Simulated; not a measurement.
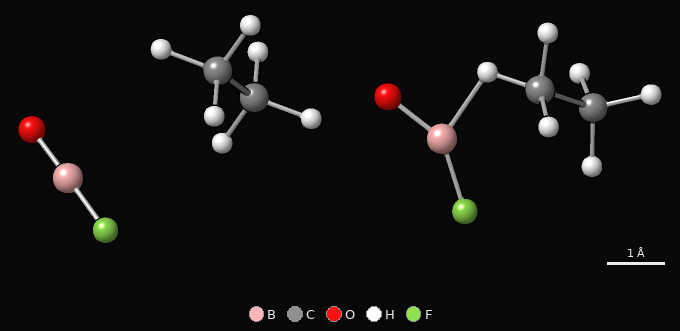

Two geometries of C2H6BFO (started from a transition state, displaced along its imaginary mode), drawn at one scale. One is the start of a relaxation, the other its converged end. The picture is a ball-and-stick view, seen at a tilt.

Method: RKS PBE0-D4/def2-TZVP. Settings: force threshold 0.005 eV/Å; at most 200 steps.

Which one is relaxed?

The left one is the relaxed one. Over 35 accepted moves (39 points after the start) the energy falls by 32.8 kcal/mol. Largest force component: 4.3 eV/Å at the start, 0.0015 eV/Å at the end. The line search rejected the trial steps at points 16, 17, 23, 24 of the run, counted from 0. The forces were under the threshold at step 18 (counted from 0), but the run went on from there. The B atom moves most after the best rigid fit: 0.94 Å. Largest moves by element: B 0.94 Å, O 0.92 Å, H 0.80 Å, F 0.70 Å, C 0.48 Å. Some distances before and after: B–H 1.449 → 2.877 Å, B–C 1.991 → 3.355 Å, C–H 1.004 → 1.093 Å, B–F 1.357 → 1.282 Å. Bonds break, among them: B–H (1.45 → 2.88 Å). Bond angles that change, for instance: O–B–F 144.2° → 179.2°, H–C–H 84.0° → 107.2°, H–C–H 118.4° → 108.2°.

The PBE0-D4/def2-TZVP run behind this (11 atoms in its input) took 76 s of wall time on 4 threads of Arm Neoverse V2. The command was `dft run in.yaml --threads 4 --pin off --events-out ev --progress --plain --max-ram 9574MiB`. The host was shared, and the program was a development build.
